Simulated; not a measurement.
## Molecular dynamics, with input and output: GeH5ClO (part 1 of 4)

- system: GeH5ClO
- method: RHF/def2-SVP

It belongs to a series of runs on one base structure; here: dynamics from the highest image of the converged band. Figures and captions count atoms from 1; the log counts them from 0 in places.

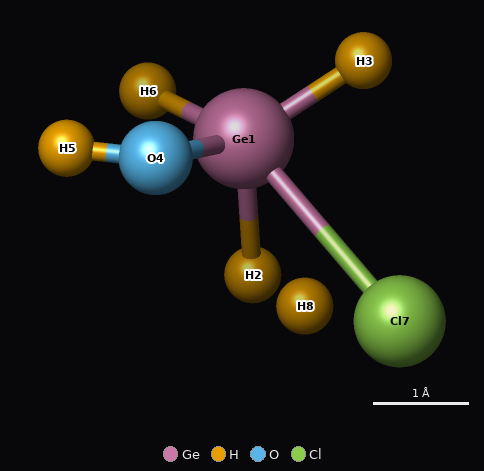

*The starting structure (ball-and-stick view, seen at an oblique angle; atoms are numbered from 1 in the order of the input). Sticks mark near contacts.*

Summary:

- outcome: finished
- mean temperature over the second half: 2685 K
- trajectory: 200 steps, 100 fs
- ensemble: nve
- temperature in the input: 100.0 K
- time step: 0.5 fs
- potential energy (last step): −71080.0186 eV
- mean-field energy (last step): −71080.0186 eV
- largest force (length of the vector) (last step): 3.116 eV/Å
- hardware: 1 thread of Arm Neoverse V1, 24 GiB of memory available, shared host
- wall time: 6.3 min
- peak memory: 0.17 GiB

So short a trajectory is not equilibrated.

Input:
```yaml
crystal:
  periodic: [false, false, false]
  atoms:
    - { symbol: Ge, position_ang: [0.039233, 0.277753, -0.158138] }
    - { symbol: H, position_ang: [0.090194, -0.281084, 1.564418] }
    - { symbol: H, position_ang: [1.389125, 0.245619, -0.824109] }
    - { symbol: O, position_ang: [-1.102677, 1.527157, -0.533005] }
    - { symbol: H, position_ang: [-1.991802, 1.237671, -0.675885] }
    - { symbol: H, position_ang: [-0.733345, -1.039699, -0.362374] }
    - { symbol: Cl, position_ang: [1.250369, 2.048655, 1.471114] }
    - { symbol: H, position_ang: [0.497204, 0.474429, 1.721377] }
basis:
  gaussian: { orbitals: def2-SVP }
hamiltonian:
  xc: hf
md:
  timestep: 0.5
  n_steps: 200
  ensemble: nve
  temperature: 100.0
  initial_velocities: maxwell_boltzmann
  seed: 6707
```

Launched with:
```bash
dft run input.yaml --threads 1 --pin off --max-ram 2048MiB --backend cpu --events-out ev --progress --plain --runs-dir out
```

Log:
```
Engine: dft, aarch64-unknown-linux-gnu
Functional definition: HF
  exchange = exact_x
  correlation = 0
924 factors; integrals over basis functions are off by at most 4.7e-4 eV
mean field evaluation 1: about -71075.5771 eV, gradient 3.6e1 eV
mean field evaluation 2: about -71075.6152 eV, gradient 3.6e1 eV
mean field evaluation 4: about -71078.6028 eV, gradient 2.7e0 eV
mean field evaluation 8: about -71078.6305 eV, gradient 9.8e-5 eV
mean field -71078.63054628 eV, -2612.0914937496 hartree, gradient 3.3e-5 eV, S^2 0.000000; 0 other end points of the search recorded, 0 dependent functions left out
the calculation of the forces begins
reference -71078.63054628 eV, -2612.0914937496 hartree; 31, 31 occupied and 58, 58 virtual orbitals, 924 factors
md step     0: t =     0.00 fs  T =   100.0 K  F+E_penalty+E_count = -71078.63054628 eV  E_kin = 0.077556 eV  conserved = -71078.55299028 eV  (35 SCF iters)
these checks for a lower state are left out or cut short: starts, cluster_reference, orbital_swaps, neighbouring_geometries, increment
924 factors; integrals over basis functions are off by at most 4.7e-4 eV
mean field evaluation 16: about -71078.6300 eV, gradient 4.0e-3 eV
mean field -71078.62995281 eV, -2612.0914719400 hartree, gradient 6.1e-5 eV, S^2 0.000000; 0 other end points of the search recorded, 0 dependent functions left out
the calculation of the forces begins
reference -71078.62995281 eV, -2612.0914719400 hartree; 31, 31 occupied and 58, 58 virtual orbitals, 924 factors
md step     1: t =     0.50 fs  T =    99.2 K  F+E_penalty+E_count = -71078.62995281 eV  E_kin = 0.076968 eV  conserved = -71078.55298475 eV  (35 SCF iters)
[... from here on the SCF iterations and repeated set-up lines of each step are left out, up to the last step ...]
md step     2: t =     1.00 fs  T =    97.1 K  F+E_penalty+E_count = -71078.62825038 eV  E_kin = 0.075294 eV  conserved = -71078.55295590 eV  (28 SCF iters)
md step     3: t =     1.50 fs  T =    94.1 K  F+E_penalty+E_count = -71078.62591560 eV  E_kin = 0.072998 eV  conserved = -71078.55291755 eV  (28 SCF iters)
md step     4: t =     2.00 fs  T =    91.1 K  F+E_penalty+E_count = -71078.62356803 eV  E_kin = 0.070682 eV  conserved = -71078.55288634 eV  (28 SCF iters)
md step     5: t =     2.50 fs  T =    88.8 K  F+E_penalty+E_count = -71078.62171064 eV  E_kin = 0.068837 eV  conserved = -71078.55287347 eV  (28 SCF iters)
md step     6: t =     3.00 fs  T =    87.3 K  F+E_penalty+E_count = -71078.62055384 eV  E_kin = 0.067673 eV  conserved = -71078.55288036 eV  (27 SCF iters)
md step     7: t =     3.50 fs  T =    86.5 K  F+E_penalty+E_count = -71078.61999400 eV  E_kin = 0.067095 eV  conserved = -71078.55289855 eV  (27 SCF iters)
md step     8: t =     4.00 fs  T =    86.2 K  F+E_penalty+E_count = -71078.61974731 eV  E_kin = 0.066833 eV  conserved = -71078.55291404 eV  (27 SCF iters)
md step     9: t =     4.50 fs  T =    85.9 K  F+E_penalty+E_count = -71078.61956687 eV  E_kin = 0.066651 eV  conserved = -71078.55291545 eV  (28 SCF iters)
md step    10: t =     5.00 fs  T =    85.8 K  F+E_penalty+E_count = -71078.61942145 eV  E_kin = 0.066521 eV  conserved = -71078.55290064 eV  (28 SCF iters)
md step    11: t =     5.50 fs  T =    85.9 K  F+E_penalty+E_count = -71078.61952796 eV  E_kin = 0.066649 eV  conserved = -71078.55287903 eV  (29 SCF iters)
md step    12: t =     6.00 fs  T =    86.8 K  F+E_penalty+E_count = -71078.62021086 eV  E_kin = 0.067346 eV  conserved = -71078.55286458 eV  (28 SCF iters)
md step    13: t =     6.50 fs  T =    88.7 K  F+E_penalty+E_count = -71078.62168807 eV  E_kin = 0.068822 eV  conserved = -71078.55286601 eV  (28 SCF iters)
md step    14: t =     7.00 fs  T =    91.6 K  F+E_penalty+E_count = -71078.62394206 eV  E_kin = 0.071063 eV  conserved = -71078.55287933 eV  (36 SCF iters)
md step    15: t =     7.50 fs  T =    95.3 K  F+E_penalty+E_count = -71078.62678035 eV  E_kin = 0.073890 eV  conserved = -71078.55289057 eV  (36 SCF iters)
md step    16: t =     8.00 fs  T =    99.5 K  F+E_penalty+E_count = -71078.63004179 eV  E_kin = 0.077154 eV  conserved = -71078.55288756 eV  (36 SCF iters)
md step    17: t =     8.50 fs  T =   104.3 K  F+E_penalty+E_count = -71078.63378845 eV  E_kin = 0.080921 eV  conserved = -71078.55286746 eV  (36 SCF iters)
md step    18: t =     9.00 fs  T =   110.3 K  F+E_penalty+E_count = -71078.63834730 eV  E_kin = 0.085508 eV  conserved = -71078.55283957 eV  (36 SCF iters)
md step    19: t =     9.50 fs  T =   117.8 K  F+E_penalty+E_count = -71078.64417018 eV  E_kin = 0.091351 eV  conserved = -71078.55281904 eV  (36 SCF iters)
md step    20: t =    10.00 fs  T =   127.4 K  F+E_penalty+E_count = -71078.65160510 eV  E_kin = 0.098788 eV  conserved = -71078.55281709 eV  (36 SCF iters)
md step    21: t =    10.50 fs  T =   139.1 K  F+E_penalty+E_count = -71078.66072300 eV  E_kin = 0.107889 eV  conserved = -71078.55283443 eV  (36 SCF iters)
md step    22: t =    11.00 fs  T =   152.7 K  F+E_penalty+E_count = -71078.67130661 eV  E_kin = 0.118447 eV  conserved = -71078.55286001 eV  (36 SCF iters)
md step    23: t =    11.50 fs  T =   167.8 K  F+E_penalty+E_count = -71078.68301897 eV  E_kin = 0.130142 eV  conserved = -71078.55287651 eV  (35 SCF iters)
md step    24: t =    12.00 fs  T =   184.1 K  F+E_penalty+E_count = -71078.69566283 eV  E_kin = 0.142792 eV  conserved = -71078.55287084 eV  (36 SCF iters)
md step    25: t =    12.50 fs  T =   201.8 K  F+E_penalty+E_count = -71078.70937197 eV  E_kin = 0.156528 eV  conserved = -71078.55284412 eV  (36 SCF iters)
md step    26: t =    13.00 fs  T =   221.5 K  F+E_penalty+E_count = -71078.72459149 eV  E_kin = 0.171779 eV  conserved = -71078.55281201 eV  (35 SCF iters)
md step    27: t =    13.50 fs  T =   243.7 K  F+E_penalty+E_count = -71078.74183253 eV  E_kin = 0.189036 eV  conserved = -71078.55279638 eV  (35 SCF iters)
md step    28: t =    14.00 fs  T =   268.9 K  F+E_penalty+E_count = -71078.76134264 eV  E_kin = 0.208533 eV  conserved = -71078.55280967 eV  (36 SCF iters)
md step    29: t =    14.50 fs  T =   296.7 K  F+E_penalty+E_count = -71078.78292240 eV  E_kin = 0.230077 eV  conserved = -71078.55284520 eV  (36 SCF iters)
md step    30: t =    15.00 fs  T =   326.4 K  F+E_penalty+E_count = -71078.80603222 eV  E_kin = 0.253152 eV  conserved = -71078.55288047 eV  (36 SCF iters)
md step    31: t =    15.50 fs  T =   357.5 K  F+E_penalty+E_count = -71078.83013489 eV  E_kin = 0.277242 eV  conserved = -71078.55289247 eV  (36 SCF iters)
md step    32: t =    16.00 fs  T =   389.6 K  F+E_penalty+E_count = -71078.85504930 eV  E_kin = 0.302176 eV  conserved = -71078.55287280 eV  (35 SCF iters)
md step    33: t =    16.50 fs  T =   423.2 K  F+E_penalty+E_count = -71078.88108462 eV  E_kin = 0.328252 eV  conserved = -71078.55283270 eV  (35 SCF iters)
md step    34: t =    17.00 fs  T =   459.1 K  F+E_penalty+E_count = -71078.90887110 eV  E_kin = 0.356074 eV  conserved = -71078.55279661 eV  (36 SCF iters)
md step    35: t =    17.50 fs  T =   498.0 K  F+E_penalty+E_count = -71078.93898932 eV  E_kin = 0.386202 eV  conserved = -71078.55278740 eV  (36 SCF iters)
md step    36: t =    18.00 fs  T =   540.0 K  F+E_penalty+E_count = -71078.97161931 eV  E_kin = 0.418806 eV  conserved = -71078.55281325 eV  (36 SCF iters)
md step    37: t =    18.50 fs  T =   584.8 K  F+E_penalty+E_count = -71079.00641814 eV  E_kin = 0.453556 eV  conserved = -71078.55286174 eV  (36 SCF iters)
md step    38: t =    19.00 fs  T =   631.6 K  F+E_penalty+E_count = -71079.04271137 eV  E_kin = 0.489806 eV  conserved = -71078.55290530 eV  (36 SCF iters)
md step    39: t =    19.50 fs  T =   679.5 K  F+E_penalty+E_count = -71079.07990063 eV  E_kin = 0.526980 eV  conserved = -71078.55292103 eV  (36 SCF iters)
md step    40: t =    20.00 fs  T =   728.4 K  F+E_penalty+E_count = -71079.11781732 eV  E_kin = 0.564913 eV  conserved = -71078.55290432 eV  (36 SCF iters)
md step    41: t =    20.50 fs  T =   778.7 K  F+E_penalty+E_count = -71079.15677451 eV  E_kin = 0.603899 eV  conserved = -71078.55287536 eV  (36 SCF iters)
md step    42: t =    21.00 fs  T =   830.9 K  F+E_penalty+E_count = -71079.19725720 eV  E_kin = 0.644394 eV  conserved = -71078.55286290 eV  (36 SCF iters)
md step    43: t =    21.50 fs  T =   885.3 K  F+E_penalty+E_count = -71079.23949348 eV  E_kin = 0.686613 eV  conserved = -71078.55288040 eV  (36 SCF iters)
md step    44: t =    22.00 fs  T =   941.7 K  F+E_penalty+E_count = -71079.28324909 eV  E_kin = 0.730332 eV  conserved = -71078.55291690 eV  (36 SCF iters)
md step    45: t =    22.50 fs  T =   999.3 K  F+E_penalty+E_count = -71079.32798596 eV  E_kin = 0.775036 eV  conserved = -71078.55294991 eV  (36 SCF iters)
md step    46: t =    23.00 fs  T =  1057.6 K  F+E_penalty+E_count = -71079.37321900 eV  E_kin = 0.820258 eV  conserved = -71078.55296053 eV  (36 SCF iters)
md step    47: t =    23.50 fs  T =  1116.4 K  F+E_penalty+E_count = -71079.41880396 eV  E_kin = 0.865857 eV  conserved = -71078.55294662 eV  (36 SCF iters)
md step    48: t =    24.00 fs  T =  1176.0 K  F+E_penalty+E_count = -71079.46497483 eV  E_kin = 0.912053 eV  conserved = -71078.55292184 eV  (36 SCF iters)
md step    49: t =    24.50 fs  T =  1236.8 K  F+E_penalty+E_count = -71079.51213986 eV  E_kin = 0.959235 eV  conserved = -71078.55290459 eV  (36 SCF iters)
md step    50: t =    25.00 fs  T =  1299.3 K  F+E_penalty+E_count = -71079.56058638 eV  E_kin = 1.007678 eV  conserved = -71078.55290809 eV  (35 SCF iters)
md step    51: t =    25.50 fs  T =  1363.3 K  F+E_penalty+E_count = -71079.61027754 eV  E_kin = 1.057346 eV  conserved = -71078.55293161 eV  (36 SCF iters)
md step    52: t =    26.00 fs  T =  1428.5 K  F+E_penalty+E_count = -71079.66087377 eV  E_kin = 1.107915 eV  conserved = -71078.55295912 eV  (37 SCF iters)
md step    53: t =    26.50 fs  T =  1494.4 K  F+E_penalty+E_count = -71079.71198010 eV  E_kin = 1.158999 eV  conserved = -71078.55298120 eV  (37 SCF iters)
md step    54: t =    27.00 fs  T =  1560.7 K  F+E_penalty+E_count = -71079.76338305 eV  E_kin = 1.210408 eV  conserved = -71078.55297463 eV  (36 SCF iters)
md step    55: t =    27.50 fs  T =  1627.5 K  F+E_penalty+E_count = -71079.81518192 eV  E_kin = 1.262220 eV  conserved = -71078.55296155 eV  (36 SCF iters)
md step    56: t =    28.00 fs  T =  1695.0 K  F+E_penalty+E_count = -71079.86755654 eV  E_kin = 1.314595 eV  conserved = -71078.55296150 eV  (35 SCF iters)
md step    57: t =    28.50 fs  T =  1763.3 K  F+E_penalty+E_count = -71079.92049103 eV  E_kin = 1.367511 eV  conserved = -71078.55297968 eV  (37 SCF iters)
md step    58: t =    29.00 fs  T =  1831.8 K  F+E_penalty+E_count = -71079.97369794 eV  E_kin = 1.420696 eV  conserved = -71078.55300150 eV  (36 SCF iters)
md step    59: t =    29.50 fs  T =  1900.3 K  F+E_penalty+E_count = -71080.02683148 eV  E_kin = 1.473823 eV  conserved = -71078.55300876 eV  (36 SCF iters)
md step    60: t =    30.00 fs  T =  1968.6 K  F+E_penalty+E_count = -71080.07976114 eV  E_kin = 1.526764 eV  conserved = -71078.55299705 eV  (37 SCF iters)
md step    61: t =    30.50 fs  T =  2036.8 K  F+E_penalty+E_count = -71080.13263949 eV  E_kin = 1.579660 eV  conserved = -71078.55297937 eV  (37 SCF iters)
md step    62: t =    31.00 fs  T =  2105.2 K  F+E_penalty+E_count = -71080.18572014 eV  E_kin = 1.632748 eV  conserved = -71078.55297262 eV  (37 SCF iters)
md step    63: t =    31.50 fs  T =  2174.1 K  F+E_penalty+E_count = -71080.23910370 eV  E_kin = 1.686119 eV  conserved = -71078.55298511 eV  (36 SCF iters)
md step    64: t =    32.00 fs  T =  2243.0 K  F+E_penalty+E_count = -71080.29259540 eV  E_kin = 1.739581 eV  conserved = -71078.55301488 eV  (37 SCF iters)
md step    65: t =    32.50 fs  T =  2311.5 K  F+E_penalty+E_count = -71080.34573669 eV  E_kin = 1.792687 eV  conserved = -71078.55305012 eV  (37 SCF iters)
md step    66: t =    33.00 fs  T =  2378.8 K  F+E_penalty+E_count = -71080.39799039 eV  E_kin = 1.844915 eV  conserved = -71078.55307571 eV  (37 SCF iters)
md step    67: t =    33.50 fs  T =  2444.6 K  F+E_penalty+E_count = -71080.44898841 eV  E_kin = 1.895909 eV  conserved = -71078.55307899 eV  (37 SCF iters)
md step    68: t =    34.00 fs  T =  2508.7 K  F+E_penalty+E_count = -71080.49871419 eV  E_kin = 1.945651 eV  conserved = -71078.55306283 eV  (37 SCF iters)
md step    69: t =    34.50 fs  T =  2571.6 K  F+E_penalty+E_count = -71080.54745425 eV  E_kin = 1.994407 eV  conserved = -71078.55304728 eV  (38 SCF iters)
md step    70: t =    35.00 fs  T =  2633.5 K  F+E_penalty+E_count = -71080.59548313 eV  E_kin = 2.042425 eV  conserved = -71078.55305836 eV  (39 SCF iters)
md step    71: t =    35.50 fs  T =  2694.3 K  F+E_penalty+E_count = -71080.64267481 eV  E_kin = 2.089572 eV  conserved = -71078.55310326 eV  (38 SCF iters)
md step    72: t =    36.00 fs  T =  2753.2 K  F+E_penalty+E_count = -71080.68839695 eV  E_kin = 2.135237 eV  conserved = -71078.55315969 eV  (37 SCF iters)
md step    73: t =    36.50 fs  T =  2809.1 K  F+E_penalty+E_count = -71080.73185302 eV  E_kin = 2.178662 eV  conserved = -71078.55319084 eV  (37 SCF iters)
md step    74: t =    37.00 fs  T =  2861.7 K  F+E_penalty+E_count = -71080.77263209 eV  E_kin = 2.219455 eV  conserved = -71078.55317694 eV  (30 SCF iters)
md step    75: t =    37.50 fs  T =  2911.3 K  F+E_penalty+E_count = -71080.81100191 eV  E_kin = 2.257869 eV  conserved = -71078.55313243 eV  (29 SCF iters)
md step    76: t =    38.00 fs  T =  2958.6 K  F+E_penalty+E_count = -71080.84769561 eV  E_kin = 2.294602 eV  conserved = -71078.55309338 eV  (30 SCF iters)
md step    77: t =    38.50 fs  T =  3004.6 K  F+E_penalty+E_count = -71080.88336732 eV  E_kin = 2.330277 eV  conserved = -71078.55309028 eV  (29 SCF iters)
md step    78: t =    39.00 fs  T =  3049.4 K  F+E_penalty+E_count = -71080.91811971 eV  E_kin = 2.364990 eV  conserved = -71078.55312934 eV  (30 SCF iters)
md step    79: t =    39.50 fs  T =  3092.2 K  F+E_penalty+E_count = -71080.95140205 eV  E_kin = 2.398211 eV  conserved = -71078.55319151 eV  (30 SCF iters)
md step    80: t =    40.00 fs  T =  3132.0 K  F+E_penalty+E_count = -71080.98230547 eV  E_kin = 2.429061 eV  conserved = -71078.55324401 eV  (30 SCF iters)
md step    81: t =    40.50 fs  T =  3167.8 K  F+E_penalty+E_count = -71081.01006489 eV  E_kin = 2.456804 eV  conserved = -71078.55326050 eV  (30 SCF iters)
md step    82: t =    41.00 fs  T =  3199.3 K  F+E_penalty+E_count = -71081.03447576 eV  E_kin = 2.481241 eV  conserved = -71078.55323461 eV  (30 SCF iters)
md step    83: t =    41.50 fs  T =  3227.1 K  F+E_penalty+E_count = -71081.05598318 eV  E_kin = 2.502795 eV  conserved = -71078.55318818 eV  (30 SCF iters)
md step    84: t =    42.00 fs  T =  3252.1 K  F+E_penalty+E_count = -71081.07533015 eV  E_kin = 2.522177 eV  conserved = -71078.55315333 eV  (30 SCF iters)
md step    85: t =    42.50 fs  T =  3274.8 K  F+E_penalty+E_count = -71081.09298075 eV  E_kin = 2.539806 eV  conserved = -71078.55317518 eV  (30 SCF iters)
md step    86: t =    43.00 fs  T =  3294.9 K  F+E_penalty+E_count = -71081.10863562 eV  E_kin = 2.555387 eV  conserved = -71078.55324853 eV  (30 SCF iters)
md step    87: t =    43.50 fs  T =  3311.2 K  F+E_penalty+E_count = -71081.12132607 eV  E_kin = 2.568010 eV  conserved = -71078.55331596 eV  (30 SCF iters)
md step    88: t =    44.00 fs  T =  3322.4 K  F+E_penalty+E_count = -71081.13007805 eV  E_kin = 2.576738 eV  conserved = -71078.55333984 eV  (30 SCF iters)
md step    89: t =    44.50 fs  T =  3328.3 K  F+E_penalty+E_count = -71081.13457626 eV  E_kin = 2.581272 eV  conserved = -71078.55330387 eV  (29 SCF iters)
md step    90: t =    45.00 fs  T =  3329.5 K  F+E_penalty+E_count = -71081.13542648 eV  E_kin = 2.582195 eV  conserved = -71078.55323163 eV  (30 SCF iters)
md step    91: t =    45.50 fs  T =  3327.4 K  F+E_penalty+E_count = -71081.13379810 eV  E_kin = 2.580628 eV  conserved = -71078.55317029 eV  (30 SCF iters)
md step    92: t =    46.00 fs  T =  3323.5 K  F+E_penalty+E_count = -71081.13071271 eV  E_kin = 2.577555 eV  conserved = -71078.55315777 eV  (29 SCF iters)
md step    93: t =    46.50 fs  T =  3317.9 K  F+E_penalty+E_count = -71081.12645632 eV  E_kin = 2.573255 eV  conserved = -71078.55320109 eV  (35 SCF iters)
md step    94: t =    47.00 fs  T =  3310.1 K  F+E_penalty+E_count = -71081.12046873 eV  E_kin = 2.567196 eV  conserved = -71078.55327283 eV  (34 SCF iters)
md step    95: t =    47.50 fs  T =  3298.8 K  F+E_penalty+E_count = -71081.11176028 eV  E_kin = 2.558430 eV  conserved = -71078.55332984 eV  (29 SCF iters)
md step    96: t =    48.00 fs  T =  3283.1 K  F+E_penalty+E_count = -71081.09958042 eV  E_kin = 2.546242 eV  conserved = -71078.55333888 eV  (30 SCF iters)
md step    97: t =    48.50 fs  T =  3263.0 K  F+E_penalty+E_count = -71081.08391961 eV  E_kin = 2.530620 eV  conserved = -71078.55329957 eV  (30 SCF iters)
md step    98: t =    49.00 fs  T =  3239.3 K  F+E_penalty+E_count = -71081.06550335 eV  E_kin = 2.512256 eV  conserved = -71078.55324778 eV  (28 SCF iters)
md step    99: t =    49.50 fs  T =  3213.2 K  F+E_penalty+E_count = -71081.04524481 eV  E_kin = 2.492014 eV  conserved = -71078.55323092 eV  (29 SCF iters)
md step   100: t =    50.00 fs  T =  3185.1 K  F+E_penalty+E_count = -71081.02351770 eV  E_kin = 2.470243 eV  conserved = -71078.55327423 eV  (28 SCF iters)
md step   101: t =    50.50 fs  T =  3154.4 K  F+E_penalty+E_count = -71080.99977743 eV  E_kin = 2.446418 eV  conserved = -71078.55335973 eV  (29 SCF iters)
md step   102: t =    51.00 fs  T =  3119.5 K  F+E_penalty+E_count = -71080.97283071 eV  E_kin = 2.419390 eV  conserved = -71078.55344085 eV  (29 SCF iters)
md step   103: t =    51.50 fs  T =  3079.2 K  F+E_penalty+E_count = -71080.94154913 eV  E_kin = 2.388075 eV  conserved = -71078.55347430 eV  (29 SCF iters)
md step   104: t =    52.00 fs  T =  3032.7 K  F+E_penalty+E_count = -71080.90552656 eV  E_kin = 2.352078 eV  conserved = -71078.55344890 eV  (28 SCF iters)
md step   105: t =    52.50 fs  T =  2980.9 K  F+E_penalty+E_count = -71080.86526416 eV  E_kin = 2.311877 eV  conserved = -71078.55338746 eV  (27 SCF iters)
```
